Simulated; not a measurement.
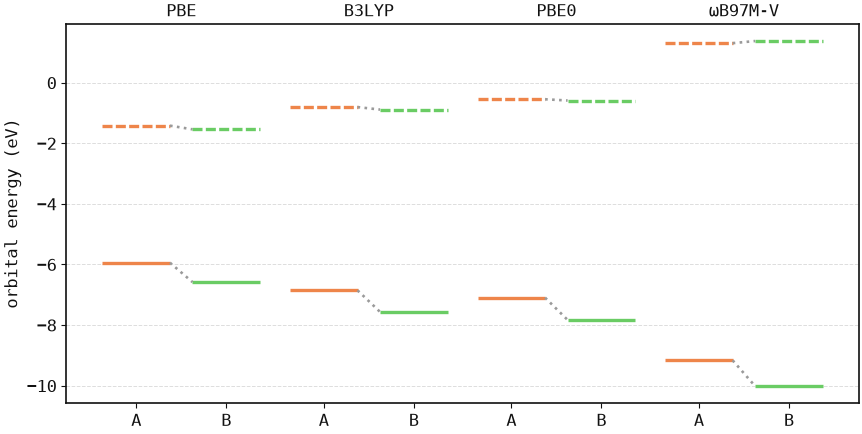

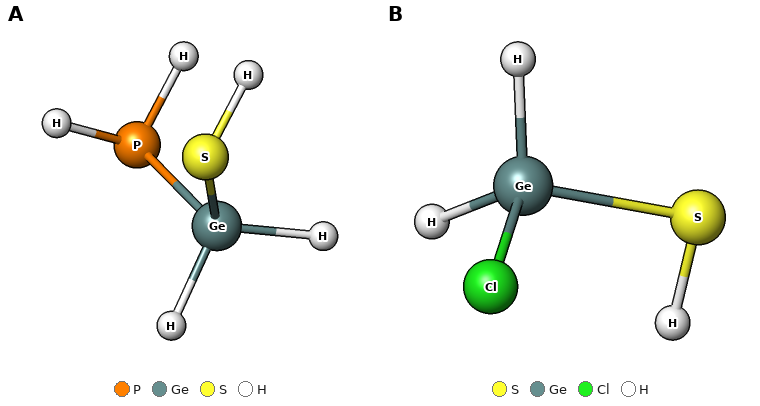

One change: A, GePH₅S (SMILES [PH2][GeH2][SH]), becomes B, GeH₃SCl (SMILES [SH][GeH2][Cl]). PH₂ on Ge is replaced by Cl. HOMO (solid) and LUMO (dashed) computed in def2-TZVPP at PBE0-D4/def2-TZVP geometries, both minima by their frequencies, gas phase. Empty levels above zero depend strongly on the basis.

Question: What does the change do to HOMO and LUMO?

Answer: PBE: the HOMO falls by 0.64 eV, the LUMO falls by 0.12 eV, and the separation goes from 4.52 to 5.04 eV. B3LYP: the HOMO falls by 0.71 eV, the LUMO falls by 0.08 eV, and the separation goes from 6.05 to 6.68 eV. PBE0: the HOMO falls by 0.73 eV, the LUMO falls by 0.04 eV, and the separation goes from 6.55 to 7.24 eV. ωB97M-V: the HOMO falls by 0.85 eV, the LUMO rises by 0.07 eV, and the separation goes from 10.47 to 11.39 eV.

Question: Do the functionals agree on the effect?

Answer: Not on every direction; the HOMO shift lies between −0.85 and −0.64 eV and the LUMO shift between −0.12 and 0.07 eV, while the separations themselves differ by up to 6.4 eV between functionals.
